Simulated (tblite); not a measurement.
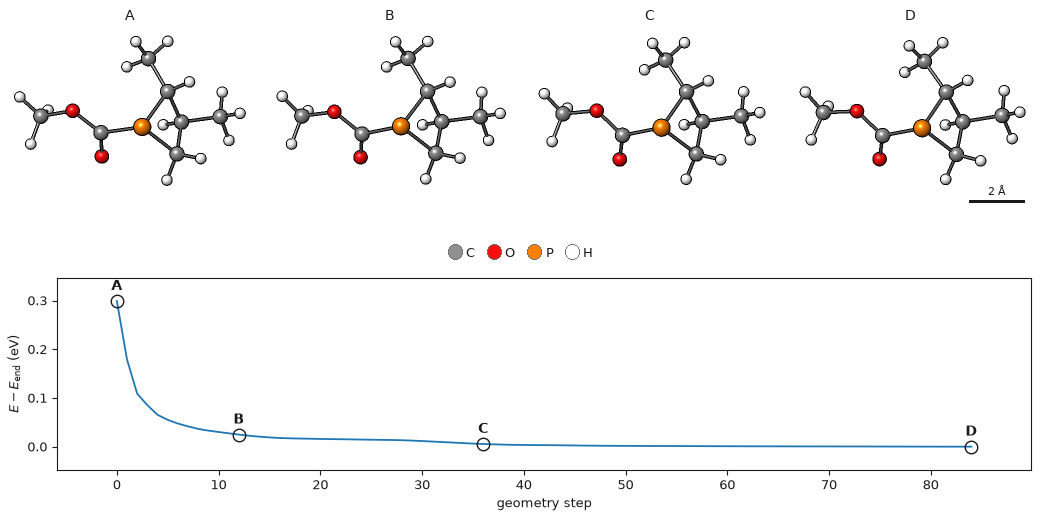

Frames of a relaxation of C7H13O2P, marked on the history of the run. Style: ball-and-stick. Shown face on.

Level of theory: GFN2-xTB geometry optimisation, gas phase (tblite 0.8.0). 

Describe the path.

An H atom moves most after the best rigid fit: 0.34 Å. Largest moves by element: H 0.34 Å, C 0.20 Å, O 0.16 Å, P 0.07 Å. Near-neighbour distances that change, for instance: C–P 1.848 → 1.897 Å, C–C 1.571 → 1.541 Å, C–P 1.842 → 1.871 Å, C–O 1.226 → 1.201 Å. Among the angles between lasting bonds that change: O–C–P 117.6° → 127.3°, O–C–P 115.8° → 107.3°, C–P–C 102.6° → 96.2°. The energy falls by 0.299 eV in 84 geometry steps. From step 0 to 12: an H atom moves most (0.12 Å), energy −0.274 eV. From step 12 to 36: an H atom moves most (0.14 Å), energy −0.019 eV. From step 36 to 84: an H atom moves most (0.16 Å), energy −0.005 eV.

```
step  E − E(0), eV
   0        0.0000
   1       -0.1201
   2       -0.1902
   3       -0.2137
   4       -0.2336
   5       -0.2439
   6       -0.2515
   7       -0.2573
   8       -0.2624
   9       -0.2660
  10       -0.2688
  14       -0.2784
  18       -0.2822
  22       -0.2836
  26       -0.2849
  29       -0.2864
  33       -0.2905
  37       -0.2941
  41       -0.2956
  45       -0.2965
  49       -0.2972
  53       -0.2975
  57       -0.2978
  61       -0.2981
  65       -0.2983
  68       -0.2984
  72       -0.2985
  76       -0.2987
  80       -0.2988
  84       -0.2989
```
